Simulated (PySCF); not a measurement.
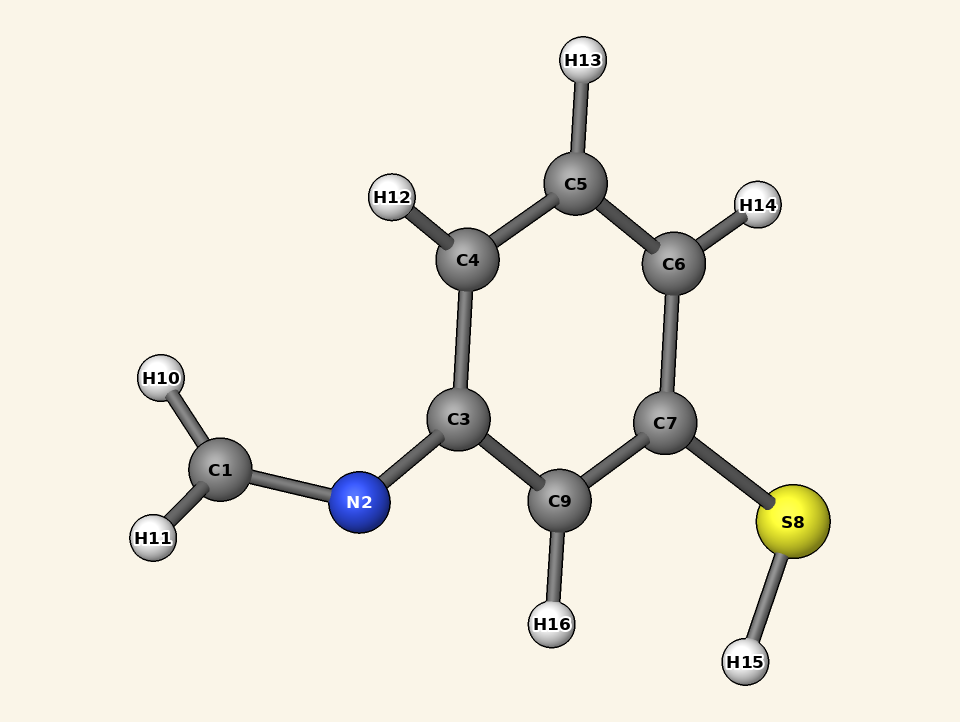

The questions are on isotropic NMR shieldings of the C atoms. Computed geometry: GFN2-xTB optimisation. No frequency run is at hand to confirm it as a minimum. Properties computed with GIAO PBE0/pcSseg-1 NMR shielding, non-relativistic, gas phase (PySCF 2.14.0).

Give the isotropic NMR shieldings of the C atoms atom by atom.

```csv
atom,σ (ppm)
C1,32.0
C3,29.0
C4,71.6
C5,51.6
C6,59.8
C7,43.2
C9,59.4
```

Timing: the PBE0/pcSseg-1 NMR shielding run behind this (16 atoms in its input) took 89 s of wall time on one thread (processor not recorded).
